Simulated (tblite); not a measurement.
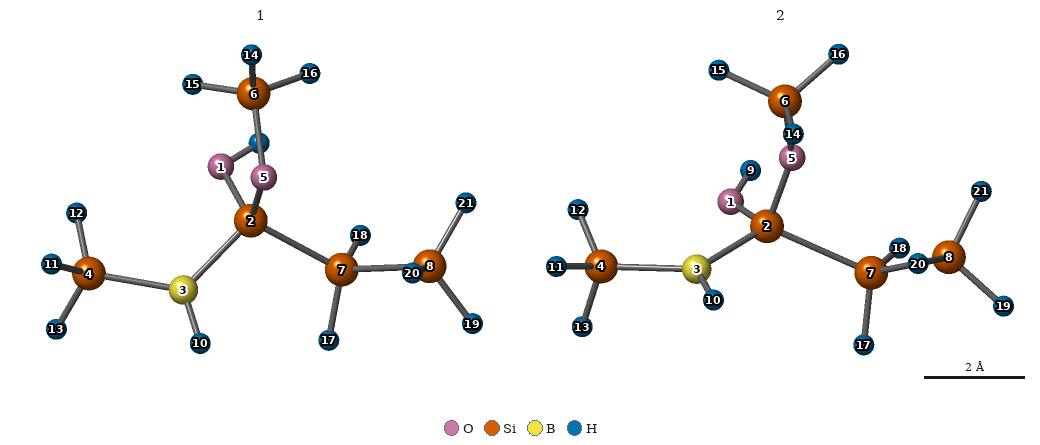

Two geometries of BSi$_{5}$H$_{13}$O$_{2}$, drawn at one scale. One is the start of a relaxation, the other its converged end. A ball-and-stick model, seen at a tilt.

Computed with GFN2-xTB geometry optimisation, gas phase (tblite 0.8.0). 

Which of the two is the end point?

Structure 2 is the relaxed one. H14 moves most after the best rigid fit: 1.67 Å. By element the largest moves are H 1.67 Å, O 1.32 Å, Si 0.60 Å, B 0.49 Å. Near-neighbour distances that change, for instance: Si2–Si6 2.780 → 3.177 Å, O5–Si6 1.723 → 1.608 Å, Si2–Si7 2.215 → 2.325 Å, Si7–Si8 2.226 → 2.316 Å. Bond angles that change, for instance: Si2–O5–Si6 108.1° → 152.6°, B3–Si2–Si7 107.5° → 124.9°, O5–Si2–Si7 113.9° → 98.6°. Among other motions, groups turn about Si2–O5 by about 110°, O5–Si6 by about 105°, B3–Si4 by about 45°. Over 128 geometry steps the energy falls by 1.209 eV. Cost: 1.8 s on 1 thread of Intel(R) Xeon(R) 6975P-C, with other jobs on the host.
